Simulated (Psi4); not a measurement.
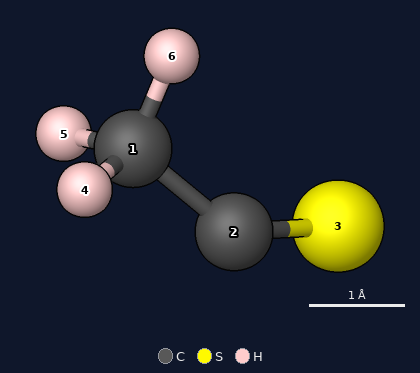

**Figure 1.** The structure as given in the input (ball-and-stick view, seen at a tilt; atoms are numbered from 1 in the order of the input). Bond lengths as drawn: C–C 1.46 Å, C–H 1.09 Å and C–S 1.57 Å.

## Field calculation of C2H3S

The run: field calculation of C2H3S, multiplicity 2. Method and program: revSCAN/DZVP, UKS, sfX2C, in an applied electric field (Psi4 1.11).

The geometry comes from this level: GFN2-xTB.

Input file (c2h3s.dat):
```
memory 1600 mb

molecule molecule1 {
  0 2
  C
  C 1 1.458305
  S 2 1.574567 1 136.04332
  H 1 1.090265 2 111.21647 3 -177.48145
  H 1 1.092308 4 108.80891 2 120.80527
  H 1 1.092458 4 109.0075 5 117.39982
  symmetry c1
  no_reorient
  no_com
}

set basis DZVP
set reference uks
set perturb_h true
set perturb_with dipole
set perturb_dipole [0.0, 0.0, 0.01]
set relativistic x2c

energy('revscan')
print_variables()
```

Run on 1 thread of Intel Xeon (Granite Rapids), 64 GiB of memory available, shared host.

Run as:
```bash
psi4 -i c2h3s.dat -o c2h3s.out -n 1
```

The program's output:
```
Psi4 1.11 release

Relativistic analytic gradients are not implemented yet, re-routing to finite differences.

   => Loading Basis Set <=

    Name: DZVP
    Role: ORBITAL
    Keyword: BASIS

         ---------------------------------------------------------
                                   SCF
                              UKS Reference
                        1 Threads,   1525 MiB Core
         ---------------------------------------------------------

  ==> Geometry <==

    Molecular point group: c1
    Full point group: C1

    Geometry (in Angstrom), charge = 0, multiplicity = 2:

       Center              X                  Y                   Z               Mass
    ------------   -----------------  -----------------  -----------------  -----------------
         C            0.000198258887     0.592844566167    -1.681754567283    12.000000000000
         C            0.000198258887     0.592844566167    -0.223449567283    12.000000000000
         S            0.000198258887    -0.500084898458     0.910025806443    31.972071174400
         H            0.044860290650     1.608229436783    -2.076313355891     1.007825032230
         H           -0.909888027360     0.112438222940    -2.047936849536     1.007825032230
         H            0.854016936020     0.026143862569    -2.060315607125     1.007825032230

  Running in c1 symmetry.

  Rotational constants: A =      2.77155  B =      0.18735  C =      0.18143 [cm^-1]
  Rotational constants: A =  83088.98217  B =   5616.72115  C =   5439.03336 [MHz]
  Nuclear repulsion =   85.178732762226232

  Charge       = 0
  Multiplicity = 2
  Electrons    = 31
  Nalpha       = 16
  Nbeta        = 15

  ==> Algorithm <==

  SCF Algorithm Type is DF.
  DIIS enabled.
  MOM disabled.
  Fractional occupation disabled.
  Guess Type is SAD.
  Energy threshold   = 1.00e-06
  Density threshold  = 1.00e-06
  Integral threshold = 1.00e-12

  ==> Primary Basis <==

  Basis Set: DZVP
    Blend: DZVP
    Number of shells: 26
    Number of basis functions: 52
    Number of Cartesian functions: 55
    Spherical Harmonics?: true
    Max angular momentum: 2

  ==> DFT Potential <==

   => LibXC <=

    Version 7.1.2

   => Composite Functional: REVSCAN <=

    Deriv               =              1
    GGA                 =           TRUE
    Meta                =           TRUE

    Exchange Hybrid     =          FALSE
    MP2 Hybrid          =          FALSE

   => Exchange Functionals <=

    1.0000   XC_MGGA_X_REVSCAN

   => Correlation Functionals <=

    1.0000   XC_MGGA_C_REVSCAN

   => LibXC Density Thresholds  <==

    XC_MGGA_C_REVSCAN:  1.00E-15
    XC_MGGA_X_REVSCAN:  1.00E-15

   => Molecular Quadrature <=

    Radial Scheme          =       TREUTLER
    Pruning Scheme         =           NONE
    Nuclear Scheme         =       TREUTLER

    Blocking Scheme        =         OCTREE
    BS radius alpha        =              1
    Pruning alpha          =              1
    Radial Points          =             75
    Spherical Points       =            302
    Total Points           =         129232
    Total Blocks           =           1022
    Max Points             =            256
    Max Functions          =             52
    Weights Tolerance      =       1.00E-15

   => Loading Basis Set <=

    Name: (DZVP AUX)
    Role: JKFIT
    Keyword: DF_BASIS_SCF

   => Loading Basis Set <=

    Name: (DZVP AUX)
    Role: DECON
    Keyword: BASIS_RELATIVISTIC

  ==> Integral Setup <==

  DFHelper Memory: AOs need 0.008 GiB; user supplied 0.680 GiB.
  SCF_SUBTYPE=INCORE selected. In-core MEM_DF algorithm will be used.
  Using in-core AOs.

  ==> MemDFJK: Density-Fitted J/K Matrices <==

    J tasked:                   Yes
    K tasked:                    No
    wK tasked:                   No
    Memory [MiB]:               696
    Algorithm:                 Core
    Schwarz Cutoff:           1E-12
    Mask sparsity (%):       0.3698
    Fitting Condition:        1E-10

   => Auxiliary Basis Set <=

  Basis Set: (DZVP AUX)
    Blend: DGAUSS-DZVP-MIX
    Number of shells: 106
    Number of basis functions: 332
    Number of Cartesian functions: 393
    Spherical Harmonics?: true
    Max angular momentum: 4

  Cached 100.0% of DFT collocation blocks in 0.437 [GiB].

 OEINTS: Using relativistic (X2C) overlap, kinetic, and potential integrals.
  Perturbing V by 0.010000 mu(z).

  perturb_with = DIPOLE         ------------------------------------------------------------
         Spin-Free X2C Integrals at the One-Electron Level (SFX2C-1e)
         ------------------------------------------------------------

  ==> X2C Options <==

    Computational Basis: DZVP
    X2C Basis: (DZVP AUX)
    The X2C Hamiltonian will be computed in the X2C Basis

    Perturbing V by 0.010000 mu(z).

    Comparing only 52 out of 114 elements of H_Dirac

    The 1-norm of |H_X2C - H_Dirac| is: 68.714813858295

    WARNING: The X2C and Dirac Hamiltonians have substatially different eigenvalues!
             This is probably caused by the recontraction of the basis set.

  Minimum eigenvalue in the overlap matrix is 8.0313606840E-03.
  Reciprocal condition number of the overlap matrix is 1.6109470212E-03.
    Using symmetric orthogonalization.

  ==> Pre-Iterations <==

  SCF Guess: Superposition of Atomic Densities via on-the-fly atomic UHF (no occupation information).

   -------------------------
    Irrep   Nso     Nmo
   -------------------------
     A         52      52
   -------------------------
    Total      52      52
   -------------------------

  ==> Iterations <==

                           Total Energy        Delta E     RMS |[F,P]|

   @DF-UKS iter SAD:  -476.65709711925939   -4.76657e+02   0.00000e+00
   @DF-UKS iter   1:  -476.73185571845022   -7.47586e-02   1.40491e-02 DIIS/ADIIS
   @DF-UKS iter   2:  -476.09419313606509    6.37663e-01   2.27941e-02 DIIS/ADIIS
   @DF-UKS iter   3:  -477.02830924174293   -9.34116e-01   3.75876e-03 DIIS/ADIIS
   @DF-UKS iter   4:  -477.04213728195134   -1.38280e-02   2.61707e-03 DIIS/ADIIS
   @DF-UKS iter   5:  -477.05337953825330   -1.12423e-02   3.37226e-04 DIIS/ADIIS
   @DF-UKS iter   6:  -477.05364635057674   -2.66812e-04   1.64952e-04 DIIS/ADIIS
   @DF-UKS iter   7:  -477.05371999363416   -7.36431e-05   7.27448e-05 DIIS
   @DF-UKS iter   8:  -477.05374007286127   -2.00792e-05   2.53097e-05 DIIS
   @DF-UKS iter   9:  -477.05374491864842   -4.84579e-06   1.25764e-05 DIIS
   @DF-UKS iter  10:  -477.05374624552792   -1.32688e-06   4.56292e-06 DIIS
   @DF-UKS iter  11:  -477.05374641679344   -1.71266e-07   1.21564e-06 DIIS
   @DF-UKS iter  12:  -477.05374642223666   -5.44321e-09   3.31851e-07 DIIS
  Energy and wave function converged.

  ==> Post-Iterations <==

   Electrons on quadrature grid:
      Nalpha   =   16.0000000446 ; deviation = 4.457e-08
      Nbeta    =   15.0000000900 ; deviation = 9.002e-08
      Ntotal   =   31.0000001346 ; deviation = 1.346e-07

   @Spin Contamination Metric:   8.351890061E-03
   @S^2 Expected:                7.500000000E-01
   @S^2 Observed:                7.583518901E-01
   @S   Expected:                5.000000000E-01
   @S   Observed:                5.000000000E-01

    Orbital Energies [Eh]
    ---------------------

    Alpha Occupied:

       1A    -88.869467     2A    -10.132167     3A    -10.047995
       4A     -7.948410     5A     -5.853022     6A     -5.850756
       7A     -5.847070     8A     -0.805654     9A     -0.701050
      10A     -0.501949    11A     -0.412147    12A     -0.410270
      13A     -0.389548    14A     -0.298938    15A     -0.297702
      16A     -0.169165

    Alpha Virtual:

      17A     -0.109534    18A      0.077091    19A      0.129703
      20A      0.173667    21A      0.188919    22A      0.193219
      23A      0.274177    24A      0.281782    25A      0.294286
      26A      0.320680    27A      0.339920    28A      0.341754
      29A      0.357246    30A      0.398684    31A      0.417380
      32A      0.627951    33A      0.725779    34A      0.741006
      35A      0.745890    36A      0.815927    37A      0.832301
      38A      0.868847    39A      0.911217    40A      0.920691
      41A      1.080651    42A      1.090147    43A      1.185413
      44A      1.293451    45A      1.400237    46A      1.436459
      47A      1.695160    48A      1.717127    49A      1.930591
      50A      1.983666    51A      2.031772    52A      2.212034

    Beta Occupied:

       1A    -88.867661     2A    -10.123798     3A    -10.047426
       4A     -7.949439     5A     -5.851933     6A     -5.850799
       7A     -5.844225     8A     -0.787893     9A     -0.696715
      10A     -0.477677    11A     -0.405780    12A     -0.399120
      13A     -0.374540    14A     -0.292139    15A     -0.266787

    Beta Virtual:

      16A     -0.085593    17A     -0.085205    18A      0.093142
      19A      0.135504    20A      0.180736    21A      0.196840
      22A      0.201757    23A      0.287213    24A      0.289385
      25A      0.312232    26A      0.328329    27A      0.345323
      28A      0.367591    29A      0.399460    30A      0.416140
      31A      0.444220    32A      0.643497    33A      0.732580
      34A      0.760223    35A      0.762903    36A      0.838935
      37A      0.853097    38A      0.882018    39A      0.921435
      40A      0.941993    41A      1.096650    42A      1.120023
      43A      1.205632    44A      1.312883    45A      1.434308
      46A      1.467605    47A      1.712005    48A      1.743428
      49A      1.947017    50A      2.008264    51A      2.042659
      52A      2.255811

    Final Occupation by Irrep:
              A
    DOCC [    15 ]
    SOCC [     1 ]
    NA   [    16 ]
    NB   [    15 ]

  @DF-UKS Final Energy:  -477.05374642223666

   => Energetics <=

    Nuclear Repulsion Energy =             85.1787327622262325
    One-Electron Energy =                -823.8262727401432812
    Two-Electron Energy =                 299.0639488816495941
    DFT Exchange-Correlation Energy =     -37.4701553259691735
    Empirical Dispersion Energy =           0.0000000000000000
    VV10 Nonlocal Energy =                  0.0000000000000000
    Total Energy =                       -477.0537464222366566

  UHF NO Occupations:
  HONO-2 :   14  A 1.9983271
  HONO-1 :   15  A 1.9983188
  HONO-0 :   16  A 1.0000000
  LUNO+0 :   17  A 0.0016812
  LUNO+1 :   18  A 0.0016729
  LUNO+2 :   19  A 0.0005325
  LUNO+3 :   20  A 0.0001274

Computation Completed

Properties will be evaluated at   0.000000,   0.000000,   0.000000 [a0]

Properties computed using the SCF density matrix

 Multipole Moments:

 ------------------------------------------------------------------------------------
     Multipole            Electronic (a.u.)      Nuclear  (a.u.)        Total (a.u.)
 ------------------------------------------------------------------------------------

 L = 1.  Multiply by 2.5417464519 to convert [e a0] to [Debye]
 Dipole X            :          0.0048925           -0.0103171           -0.0054246
 Dipole Y            :         -1.4497705            1.6243858            0.1746153
 Dipole Z            :          4.3626641           -5.7738271           -1.4111630
 Magnitude           :                                                    1.4219356

 ------------------------------------------------------------------------------------

	total time  =          6 seconds =       0.10 minutes

  Variable Map:
  ----------------------------------------------------------------------------
  "CURRENT ENERGY"              =>    -477.053746422237
  "CURRENT REFERENCE ENERGY"    =>    -477.053746422237
  "DD SOLVATION ENERGY"         =>       0.000000000000
  "DFT FUNCTIONAL TOTAL ENERGY" =>    -477.053746422237
  "DFT TOTAL ENERGY"            =>    -477.053746422237
  "DFT VV10 ENERGY"             =>       0.000000000000
  "DFT XC ENERGY"               =>     -37.470155325969
  "GRID ELECTRONS ALPHA"        =>      16.000000044569
  "GRID ELECTRONS BETA"         =>      15.000000090023
  "GRID ELECTRONS TOTAL"        =>      31.000000134591
  "NUCLEAR REPULSION ENERGY"    =>      85.178732762226
  "ONE-ELECTRON ENERGY"         =>    -823.826272740143
  "PCM POLARIZATION ENERGY"     =>       0.000000000000
  "PE ENERGY"                   =>       0.000000000000
  "SCF ITERATION ENERGY"        =>    -477.053746422237
  "SCF ITERATIONS"              =>      12.000000000000
  "SCF TOTAL ENERGY"            =>    -477.053746422237
  "TWO-ELECTRON ENERGY"         =>     299.063948881650
  "XC GRID RADIAL POINTS"       =>      75.000000000000
  "XC GRID SPHERICAL POINTS"    =>     302.000000000000
  "XC GRID TOTAL POINTS"        =>  129232.000000000000

  Array Variable Map:
  ----------------------------------------------------------------------------
  "CURRENT DIPOLE"              =>      -0.005424559456 ... -1.411162998826 1 by 3
  "SCF DIPOLE"                  =>      -0.005424559456 ... -1.411162998826 1 by 3
  "SCF TOTAL ENERGIES"          =>    -476.657097119259 ... -477.053746422237 1 by 13

    Psi4 run time: 0:00:05.80
```

Key numbers:

| quantity | value |
| --- | --- |
| outcome | converged |
| total energy | −477.053746 hartree |
| basis functions | 52 |
| ⟨S²⟩ | 0.758 |
| dipole moment | 3.61 D |
| wall time | 6.6 s |
| peak memory | 0.67 GiB |
